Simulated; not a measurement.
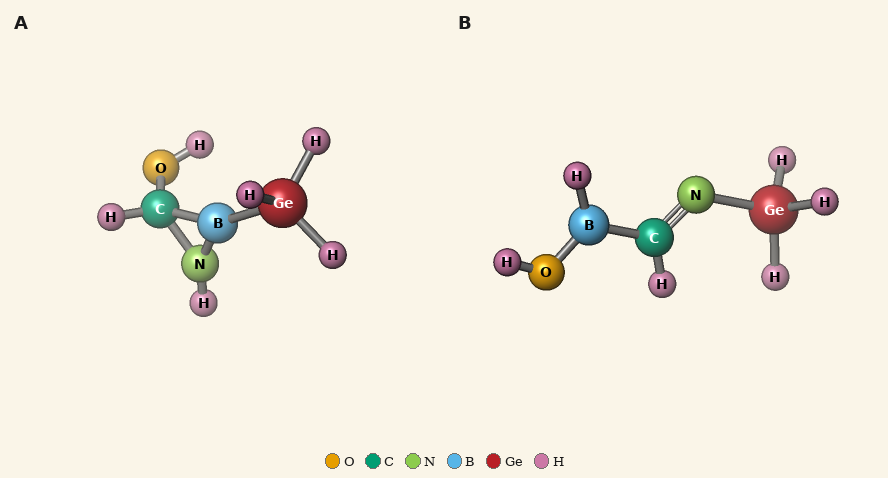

Depth is shown by fading: the farther an atom, the more it takes the colour of the background. Computed geometry: PBE0-D4/def2-TZVP optimisation. No frequency run is at hand to confirm it as a minimum.

Q: Are A and B the same structure? If not, how do they differ?

A: No. They are constitutional isomers of CH6BGeNO: A is O[C@H]1N[B]1[GeH3], B is OB/C=[N]/[GeH3]

Timing: of two timed runs behind this (PBE0-D4/def2-TZVP relaxation), the shorter needed 36 s of wall time and the longer 42 s, on 4 threads of Arm Neoverse V1 or Arm Neoverse V2. Shared hosts; development build.
